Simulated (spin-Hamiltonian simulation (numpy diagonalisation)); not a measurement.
# Energy levels of Cu²⁺ in a magnetic field

Levels of a spin Hamiltonian for Cu²⁺ in an elongated octahedron with the field along z. Spin S = 1/2; g = 2.0643, 2.0881 and 2.2673 along x, y and z; A(⁶³Cu) = −20.5, 1.39 and −595 MHz along x, y and z.

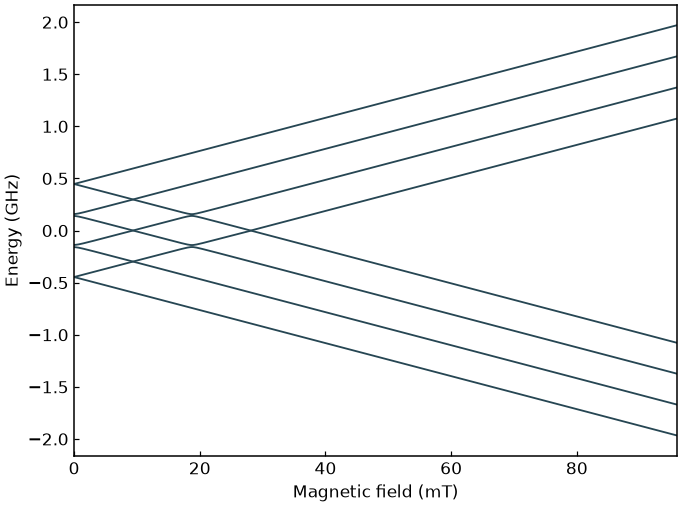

The diagram has 8 levels: 2S + 1 = 2 for the electron spin times 2I + 1 = 4 for the ⁶³Cu nucleus. At zero field they fall into six groups between 0 and 893 MHz above the lowest. The splitting comes from the hyperfine coupling alone. Towards strong fields the slopes approach ±g μ_B/2h = ±15.9 GHz/T. Within each bundle neighbouring levels end up about |A|/2 = 298 MHz apart, with A the hyperfine coupling along z.

Values given without a source come from calculations.
